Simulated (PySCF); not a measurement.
```xyz
31

Si   -0.9463   -0.0060   -0.6571
C    -0.9492   -0.0053    1.2281
C    -0.5328    1.1362    1.9333
C    -0.5022    1.1554    3.3261
C    -0.8901    0.0257    4.0468
C    -1.3065   -1.1177    3.3678
C    -1.3344   -1.1296    1.9730
H    -0.2184    2.0298    1.3848
H    -0.1738    2.0549    3.8531
H    -0.8672    0.0375    5.1394
H    -1.6116   -2.0057    3.9272
H    -1.6645   -2.0365    1.4585
C     0.8461    0.0064   -1.2495
C     1.9132   -0.2562   -0.3774
C     3.2311   -0.2714   -0.8340
C     3.5069   -0.0221   -2.1771
C     2.4608    0.2422   -3.0615
C     1.1467    0.2556   -2.5986
H     1.7101   -0.4491    0.6801
H     4.0472   -0.4776   -0.1367
H     4.5389   -0.0324   -2.5367
H     2.6717    0.4397   -4.1157
H     0.3402    0.4670   -3.3083
C    -1.8200    1.5328   -1.2974
H    -1.8839    1.5231   -2.3971
H    -1.2838    2.4476   -1.0017
H    -2.8448    1.5920   -0.8987
C    -1.8049   -1.5463   -1.3099
H    -2.8520   -1.6002   -0.9722
H    -1.2854   -2.4606   -0.9840
H    -1.8025   -1.5397   -2.4111
```

Geometry: PBE0-D3(BJ)/def2-SVP.

Computed with PBE0/def2-SVPD, SCF density, gas phase (PySCF 2.14.0).

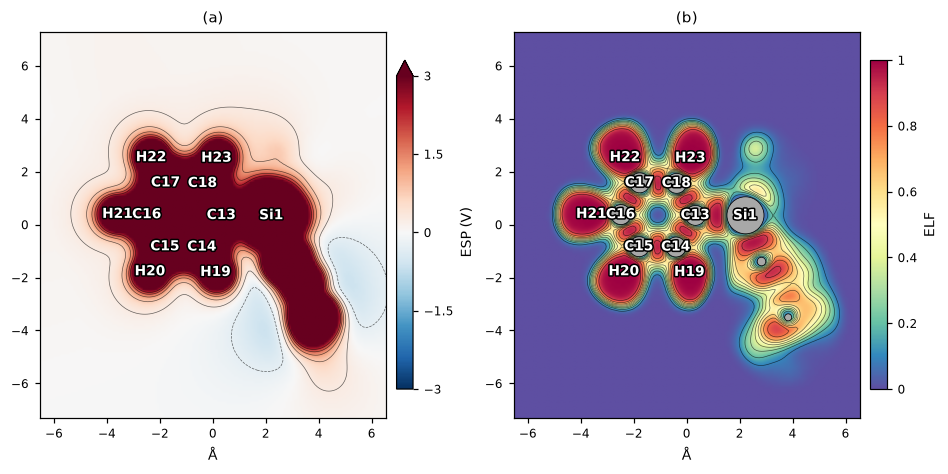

C14H16Si (SiPh2Me2). (a) molecular electrostatic potential; (b) electron localisation function on the plane of atoms C16, C15 and H20. Grey discs cover the atomic cores in the ELF map.

### Read the bonding off the picture.

- The section cuts through Si, C and H sites.
- C–C (1.40 Å): the ELF peaks at about 0.95 between the atoms; localised, covalent bonding.
- C–Si (1.89 Å): the ELF peaks at about 1 between the atoms: a covalent bond.
- C–H (1.09 Å): the ELF climbs to about 1 towards the hydrogen, as it does in any bond to H; an ordinary covalent bond to hydrogen.
- Outside the dense part of the molecule the potential is most negative (−0.6 V) near C5, which lies off the plane.

The TDDFT PBE0/def2-SVPD run behind this (31 atoms in its input) took 2.5 min of wall time on 2 threads of Intel Xeon 6975P-C, with a peak memory of 2.8 GiB. The host was shared, so the time is rough.
